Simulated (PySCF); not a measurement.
## What a change does: excited-state calculation on CH₃FOSi

System: CH₃FOSi, SMILES O=C[SiH2]F.
Method of the first run: TDDFT wB97X-D/def2-SVPD, vertical, gas phase, core orbitals frozen in the response (PySCF 2.14.0).

The geometry comes from this level: PBE0-D3(BJ)/def2-SVP. Text and figures count atoms from 1; the logs count them from 0 in places.

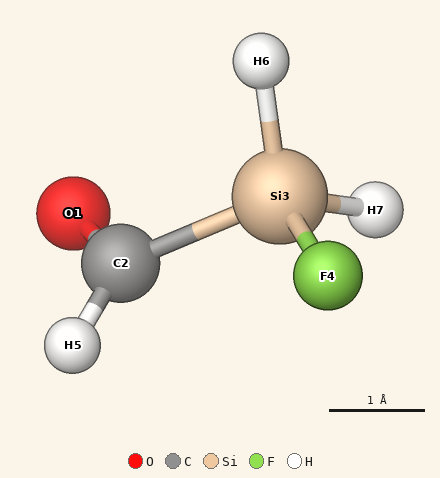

The structure as given in the input (ball-and-stick view, seen at a tilt; atoms are numbered from 1 in the order of the input).

**Input, the first run**
```
{"job": {"kind": "uv", "xc": "wB97X-D", "basis": "def2-SVPD", "ip": true}, "charge": 0, "multiplicity": 1}
O      1.759133    -0.980617    -0.158308
C      1.139680     0.055522    -0.166402
Si    -0.759079    -0.051576     0.100883
F     -1.411034     1.437374     0.053142
H      1.664636     1.038081    -0.324838
H     -1.014050    -0.654177     1.436251
H     -1.345187    -0.873877    -0.990555
```

The first line tells a small driver script what to run in PySCF; the rest is the geometry in Å.

Command:
```bash
OMP_NUM_THREADS=1 python <driver script> task.json out
```

Hardware: 1 CPU thread, shared host.

**Output (the first run)**
```
coarse grid: 6744 points
cycle   1  E = -503.9489381437  dE =  2.846e-01  |g| = 8.852e-01  |ddm| = 2.841e+00
cycle   2  E = -503.7453859727  dE =  2.036e-01  |g| = 1.416e+00  |ddm| = 1.574e+00
cycle   3  E = -504.1106704704  dE = -3.653e-01  |g| = 8.766e-02  |ddm| = 9.561e-01
cycle   4  E = -504.1116122979  dE = -9.418e-04  |g| = 6.315e-02  |ddm| = 1.049e-01
cycle   5  E = -504.1122886160  dE = -6.763e-04  |g| = 8.360e-03  |ddm| = 5.910e-02
cycle   6  E = -504.1123128969  dE = -2.428e-05  |g| = 2.319e-03  |ddm| = 2.271e-02
cycle   7  E = -504.1123154749  dE = -2.578e-06  |g| = 4.230e-04  |ddm| = 6.785e-03
final grid: 62064 points
cycle   8  E = -504.1831747488  dE = -4.343e-05  |g| = 5.885e-03  |ddm| = 6.516e-02
cycle   9  E = -504.1831723129  dE =  2.436e-06  |g| = 7.514e-03  |ddm| = 1.431e-02
cycle  10  E = -504.1831816021  dE = -9.289e-06  |g| = 6.996e-04  |ddm| = 4.583e-03
cycle  11  E = -504.1831816724  dE = -7.035e-08  |g| = 5.265e-04  |ddm| = 1.180e-03
cycle  12  E = -504.1831817289  dE = -5.645e-08  |g| = 7.773e-05  |ddm| = 6.415e-04
cycle  13  E = -504.1831817307  dE = -1.869e-09  |g| = 1.766e-05  |ddm| = 1.444e-04
cycle  14  E = -504.1831817309  dE = -1.603e-10  |g| = 6.185e-06  |ddm| = 4.484e-05
converged SCF energy = -504.1831817309

Static polarisability (au): isotropic 41.388, principal 35.220 41.608 47.336

Singlet excitations
state   eV       nm        f      main configurations
  1   3.2502    381.5   0.00084   H->L 0.98
  2   6.3254    196.0   0.00147   H->L+1 0.89
  3   7.2398    171.3   0.01235   H->L+2 0.83, H-1->L 0.10
  4   7.4576    166.3   0.08049   H-1->L 0.86, H->L+2 0.10
  5   7.9576    155.8   0.00248   H-2->L 0.81, H-6->L 0.10
  6   8.0958    153.1   0.14746   H->L+3 0.49, H->L+4 0.45
  7   8.4090    147.4   0.01029   H-1->L+1 0.93
  8   8.5628    144.8   0.15874   H->L+4 0.49, H->L+3 0.40
  9   8.9855    138.0   0.00122   H-4->L 0.43, H-6->L 0.25, H-7->L 0.15
 10   9.1506    135.5   0.11758   H-3->L 0.40, H->L+5 0.31, H->L+7 0.17

Triplet excitations (Tamm-Dancoff, eV): 2.6047 5.7059 6.0885 7.0646
Vertical ionisation energy (delta-SCF) = 10.0746 eV
Vertical electron affinity (delta-SCF) = -0.1427 eV
```

The input of the second run differs as follows (lines with − go, lines with + come):
```diff
-"xc": "wB97X-D"
+"xc": "LC-wPBE"
```

What does this change do to the results?

The total energies belong to different methods, so their difference says nothing on which is more stable or more accurate. The HOMO goes from −9.46 to −10.25 eV. The LUMO goes from −0.22 to 0.36 eV. The strongest computed line goes from 8.56 to 9.02 eV (the strongest in each run, whichever transition that is). The functional changes from wB97X-D to LC-wPBE. The number of SCF iterations is the same.

**Output (the second run)**
```
coarse grid: 6744 points
cycle   1  E = -503.7748656950  dE =  2.797e-01  |g| = 8.988e-01  |ddm| = 2.842e+00
cycle   2  E = -503.6492188099  dE =  1.256e-01  |g| = 1.297e+00  |ddm| = 1.479e+00
cycle   3  E = -503.9454375271  dE = -2.962e-01  |g| = 7.452e-02  |ddm| = 8.732e-01
cycle   4  E = -503.9463171352  dE = -8.796e-04  |g| = 5.544e-02  |ddm| = 1.065e-01
cycle   5  E = -503.9468688262  dE = -5.517e-04  |g| = 9.441e-03  |ddm| = 5.900e-02
cycle   6  E = -503.9469061001  dE = -3.727e-05  |g| = 2.520e-03  |ddm| = 2.652e-02
cycle   7  E = -503.9469098116  dE = -3.712e-06  |g| = 6.756e-04  |ddm| = 7.526e-03
final grid: 62064 points
cycle   8  E = -504.0368716505  dE = -1.395e-05  |g| = 6.537e-03  |ddm| = 2.682e-02
cycle   9  E = -504.0368702560  dE =  1.394e-06  |g| = 7.487e-03  |ddm| = 7.972e-03
cycle  10  E = -504.0368788545  dE = -8.599e-06  |g| = 3.687e-04  |ddm| = 4.119e-03
cycle  11  E = -504.0368788844  dE = -2.993e-08  |g| = 2.944e-04  |ddm| = 6.359e-04
cycle  12  E = -504.0368789035  dE = -1.907e-08  |g| = 5.938e-05  |ddm| = 2.887e-04
cycle  13  E = -504.0368789057  dE = -2.173e-09  |g| = 1.640e-05  |ddm| = 1.308e-04
cycle  14  E = -504.0368789059  dE = -1.914e-10  |g| = 4.685e-06  |ddm| = 4.480e-05
converged SCF energy = -504.0368789059

Static polarisability (au): isotropic 40.672, principal 34.716 40.985 46.313

Singlet excitations
state   eV       nm        f      main configurations
  1   3.2202    385.0   0.00070   H->L 0.96
  2   6.6562    186.3   0.00264   H->L+1 0.68, H->L+2 0.17
  3   7.5743    163.7   0.02892   H->L+2 0.75, H->L+1 0.14
  4   8.1440    152.2   0.08122   H-1->L 0.94
  5   8.1900    151.4   0.00181   H-2->L 0.69, H-6->L 0.14
  6   8.5221    145.5   0.14050   H->L+4 0.51, H->L+3 0.38
  7   8.5554    144.9   0.00989   H-1->L+1 0.78, H-1->L+2 0.11
  8   9.0187    137.5   0.24907   H->L+4 0.39, H->L+3 0.35, H->L+5 0.09
  9   9.1357    135.7   0.00064   H-4->L 0.42, H-7->L 0.20, H-6->L 0.16
 10   9.4156    131.7   0.07257   H-3->L 0.44, H->L+5 0.16, H->L+7 0.16

Triplet excitations (Tamm-Dancoff, eV): 2.4753 5.6339 6.2698 7.2519
Vertical ionisation energy (delta-SCF) = 10.1713 eV
```

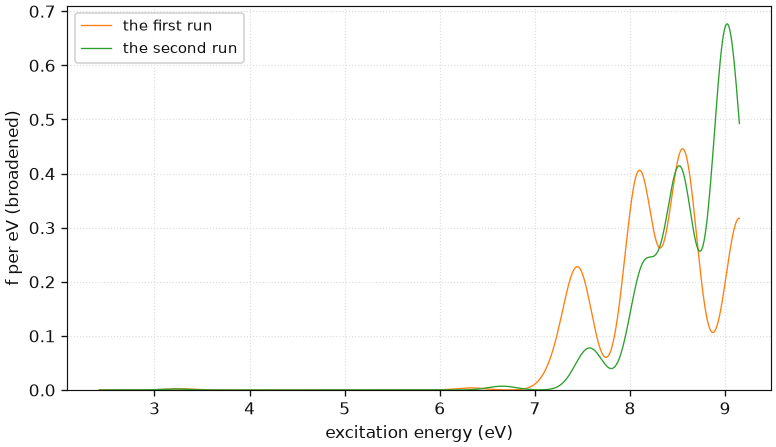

Absorption of the two runs from their computed states, each broadened by a Gaussian of 0.35 eV full width; the range ends where the shorter list of states ends.

**The two runs side by side**

```csv
quantity,the first run,the second run
outcome,converged,converged
total energy (hartree),−504.183182,−504.036879
HOMO (eV),−9.46,−10.25
LUMO (eV),−0.22,0.36
dipole moment (D),0.86,0.89
lowest excitation (eV),3.25,3.22
SCF iterations,14,14
strongest computed line (eV),8.56,9.02
basis functions,114,114
wall time (shared host),28 s,27 s
```

Hardware for the timed runs behind this: one thread of Intel Xeon Platinum 8259CL. The machines were shared with other jobs.
